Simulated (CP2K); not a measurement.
# Propanal: bond lengths and angles

Propanal (C₃H₆O), its geometry optimised with PBE in CP2K. Hydrogen atoms carry no label.

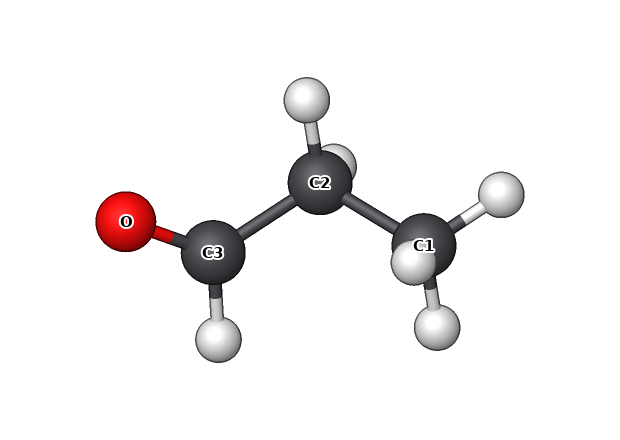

The atoms other than hydrogen don't lie in one plane. Among the bonds without hydrogen the shortest is a C–O bond with 1.221 Å, the longest a C–C bond with 1.536 Å.

```
 bond  length (Å)
C1–C2       1.536
C2–C3       1.509
 C3–O       1.221
```

```
   angle  degrees
C1–C2–C3    111.7
 C2–C3–O    125.3
```

Measured cost: 2.6 min on 2 threads of Arm Neoverse V1, shared host (CP2K, relaxation, PBE, C3H6O, 10 atoms, basis TZV2P-MOLOPT).
